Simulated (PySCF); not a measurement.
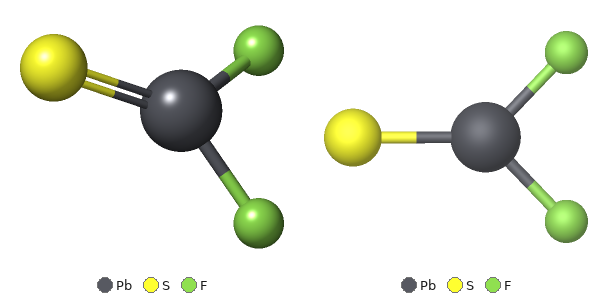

Two views of one molecule.

Question: Count the atoms of each element.

Answer: PbSF₂, 4 atoms: 1 lead, 1 sulfur and 2 fluorine.

Question: Give the symmetry (Schoenflies symbol).

Answer: C2v.

Question: Write the SMILES.

Answer: [F][Pb]([F])=[S]

Question: How many sets of symmetry-equivalent atoms are there?

Answer: 3: 1 Pb, 1 S, 2 F.

More results for the same structure follow; atom numbers are the same in all pictures, views and colours differ. Computed geometry: PBE0/def2-TZVP with core potentials optimisation.

**Shape**

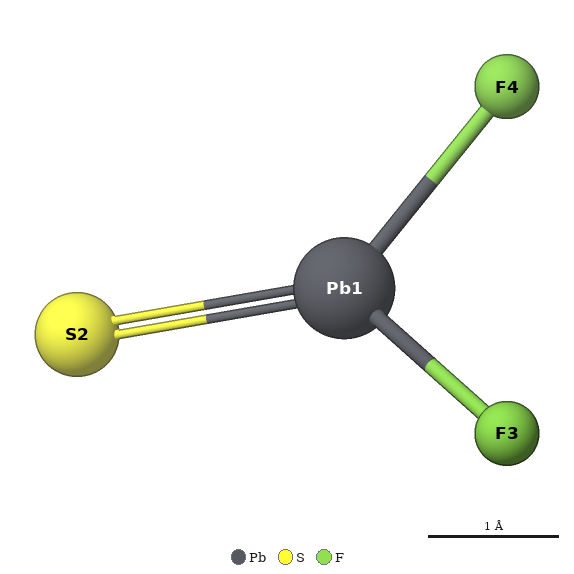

Atoms carry their numbers in the input.

List the bonds and their lengths.

| bond | length (Å) |
| --- | --- |
| Pb1–S2 | 2.267 |
| Pb1–F3 | 1.994 |
| Pb1–F4 | 1.994 |

**Dipole moment**

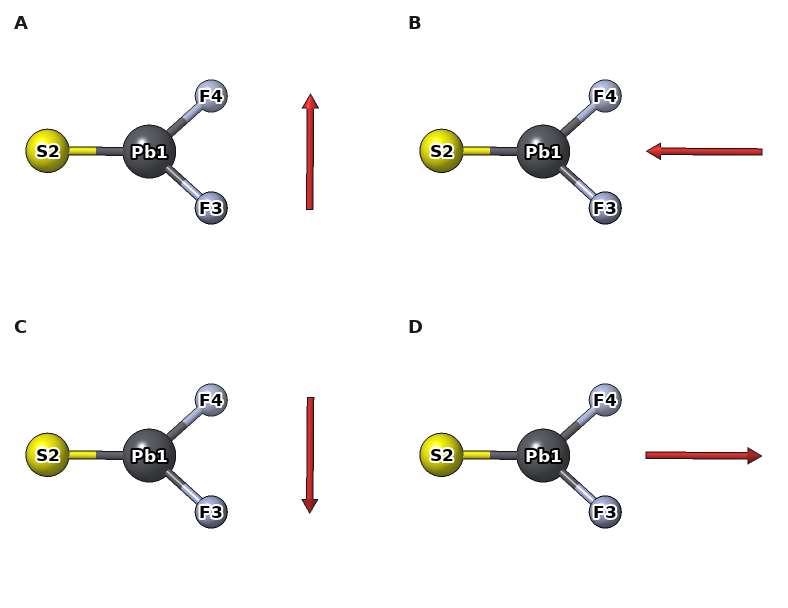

The same molecule four times, each with an arrow. Method: RKS-based PBE0, Pb def2-TZVP with ECP60, S def2-TZVP, F def2-TZVP; scalar-relativistic core potentials; density fitting (PySCF 2.14.0).

Question: Which arrow points along the dipole moment, from the negative to the positive end?

Answer: B. The dipole moment is 1.36 D; it points from the side of F3, F4 to the side of S2 (the outermost atoms at the two ends).

**Thermal motion**

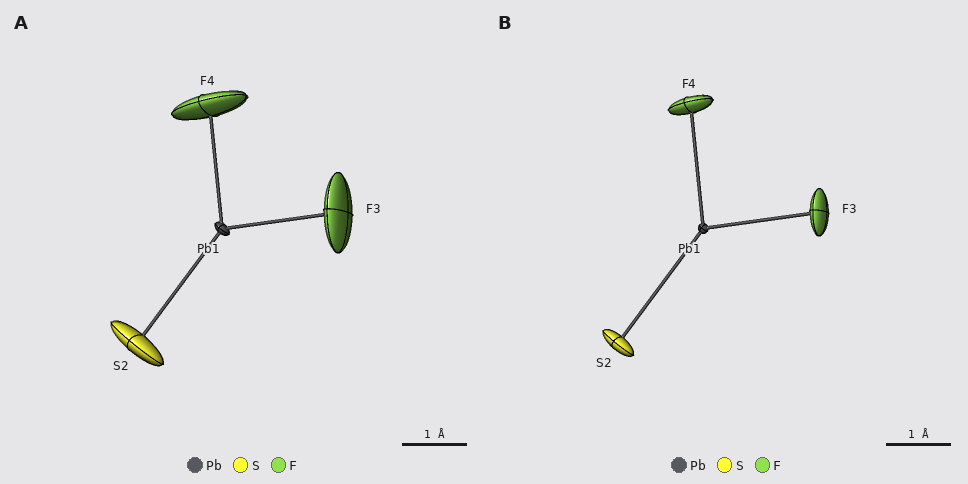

Displacement ellipsoids at the 50 % level, scaled by 2, from the internal vibrations of the free molecule (harmonic, no overall translation or rotation; no half-axis is drawn under 0.075 Å). Vibrations computed with RKS-based PBE0, Pb def2-TZVP with ECP60, S def2-TZVP, F def2-TZVP; scalar-relativistic core potentials; density fitting (PySCF 2.14.0). One panel is for 200 K, the other for 600 K.

Question: Which panel is for 600 K?

Answer: A.

Question: How much does the mean-square displacement of S2 grow, and why?

Answer: U_eq goes from 0.0053 to 0.0152 Å², a factor of 2.9. Modes below kT (417 cm⁻¹ at 600 K) grow about in proportion to T, and the lowest lies at 73 cm⁻¹; the mean-square amplitude of a mode is its zero-point value times coth(ħω/2kT), which comes close to 1 only above about 3kT.

**Charges**

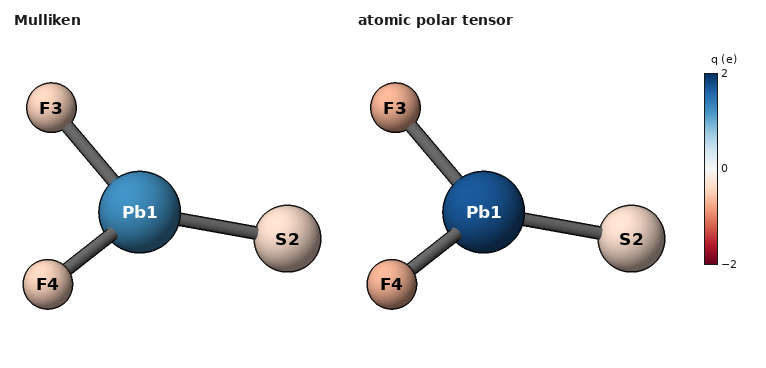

Atomic charges of one calculation by 2 schemes, on one colour scale. Computed with PBE0/def2-TZVP, core potentials on Pb (PySCF 2.14.0).

Question: Which scheme gives the most polar picture (largest mean size of the charges)?

Answer: The atomic polar tensor charges are the largest in size here.

List the charges (e), one line for each set of equivalent atoms.

| atom | Mulliken | atomic polar tensor |
| --- | --- | --- |
| Pb1 | 1.23 | 1.69 |
| S2 | −0.35 | −0.33 |
| F3, F4 | −0.44 | −0.68 |

Mulliken values depend strongly on the basis set and can even reverse the polarity of a bond.

Time and hardware: the PySCF run behind this (4 atoms in its input) took 47 s of wall time on 4 threads of Arm Neoverse V2. The host was shared with other jobs.
